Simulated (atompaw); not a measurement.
As: pseudopotential generation

- system: arsenic (As, Z = 33), core [Ar], reference valence 3d10 4s2 4p2.75 (an ion of charge +0.25), valence charge 15.
- method: PAW (atompaw) potential, PBEsol, scalar-relativistic, made with atompaw 4.2.0.5

## Input
```
As 33
GGA-PBESOL scalarrelativistic loggrid 1500 logderivrange -5 5 251
4 4 3 0 0 0
4 1 2.75
0 0 0
c
c
c
v
c
c
v
v
2
1.50 1.10 1.25 1.15
y
3.55
n
y
1.9
n
y
-0.9
n
custom polynom2 7 10 vanderbiltortho gaussian
3 0.5 troulliermartins
1.50
1.50
1.50
1.50
0.95
1.50
```

The lines that ask for output files, and the closing END, are left off the end of the input.

Command:
```bash
atompaw < As.input > As.log
```

## The program's output
```
 Completed calculations for As (AE)

 Exchange-correlation type: GGA, Perdew-Burke-Ernzerhof modified (PBEsol)

 Radial integration grid is logarithmic
 r0 =   2.5579037E-04 h =   8.4410822E-03   n =      1500 rmax =   8.0000000E+01

 Scalar relativistic calculation

 AEatom converged in  28 iterations
   nz     =  33.00
   delta  =       2.653606931048E-15

 All Electron Orbital energies:
  n  l      occupancy      energy
  1  0      2.0000000E+00 -8.6083936E+02
  2  0      2.0000000E+00 -1.0935218E+02
  3  0      2.0000000E+00 -1.4123003E+01
  4  0      2.0000000E+00 -1.2185565E+00
  2  1      6.0000000E+00 -9.5933999E+01
  3  1      6.0000000E+00 -9.9747940E+00
  4  1      2.7500000E+00 -5.2187635E-01
  3  2      1.0000000E+01 -3.1521466E+00

 Total energy
   Total                    :    -4518.30050835961447

 ---
 Completed calculations for As (SC)

 Exchange-correlation type: GGA, Perdew-Burke-Ernzerhof modified (PBEsol)

 Radial integration grid is logarithmic
 r0 =   2.5579037E-04 h =   8.4410822E-03   n =      1500 rmax =   8.0000000E+01

 Scalar relativistic calculation

 SCatom converged in   3 iterations
   nz     =  33.00
   delta  =       6.352800934057E-17

 Valence Electron Orbital energies:
  n  l      occupancy      energy
   4  0      2.0000000E+00 -1.2185565E+00
   4  1      2.7500000E+00 -5.2187635E-01
   3  2      1.0000000E+01 -3.1521466E+00

 Total energy
   Total                    :    -4518.30050836660030
   Valence                  :     -353.14374898552353

 PAW parameters:
       lmax =            2
         rc =    1.5009672494739563
        irc =         1029
   rc_shape =    1.1075720284830379
    rc_vloc =    1.2571081397432471
    rc_core =    1.1553290705381800
   Vloc: Norm-conserving Troullier-Martins with l= 3;e=   5.0000E-01
   Projector type: improved polynomial pseudization + Vanderbilt ortho.
   Gaussian compensation charge shape with gausstol =   1.0000E-04

 Number of basis functions     6
 No.   n  nodes  l      Energy         Cp coeff         Occ
  1    4    3    0   -0.1218556E+01  0.1576731E+02  0.2000000E+01
  2  999    4    0    0.3550000E+01  0.5498806E+00  0.0000000E+00
  3    4    2    1   -0.5218763E+00  0.1773514E+03  0.2750000E+01
  4  999    3    1    0.1900000E+01  0.2576990E+02  0.0000000E+00
  5    3    0    2   -0.3152147E+01 -0.1124825E+00  0.1000000E+02
  6  999    1    2   -0.9000000E+00  0.1526128E+01  0.0000000E+00

 Eigenvalues of overlap operator (in the basis of projectors):
    1       -7.18762151E-04
    2        7.01215407E-01
    3        1.95478475E+00
    4        1.51198320E+02
    5        2.30003222E+03
    6        2.30285613E+04

The overlap operator has at least one negative eigenvalue!
It might be not positive definite...
Program is stopping.
This probably means that your projectors are too similar
or that your PAW basis is incomplete.
Advice: try to change your input parameters (f.i. : reference energies).
```

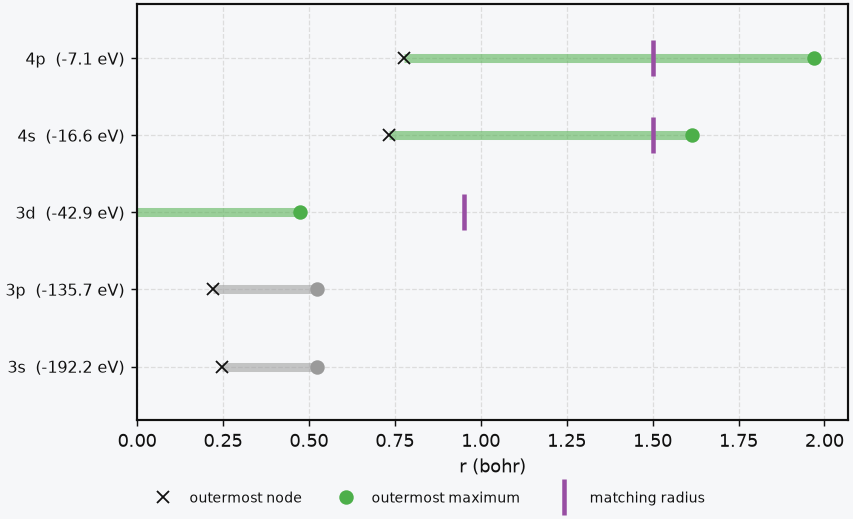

*Outer shells of the all-electron reference atom: each bar runs from the outermost node (or the nucleus) to the outermost maximum of u(r); the tick is the radius chosen for the pseudo-wave. Shells without a tick have no pseudo-wave of their own. Levels, nodes and maxima are from ld1.x, scalar-relativistic.*

- Radii against the shells: 3d: 0.95 bohr, outside the maximum; 4s: 1.50 bohr, between node and maximum; 4p: 1.50 bohr, between node and maximum.

## What the run reported

- outcome: ended with an error
- hardware: 1 CPU thread, shared host
- wall time: 2.3 s

## Diagnosis

The generator stopped with the message “atompaw: The overlap operator has at least one negative eigenvalue!”. In words: the overlap operator built from these waves and projectors is not positive definite.
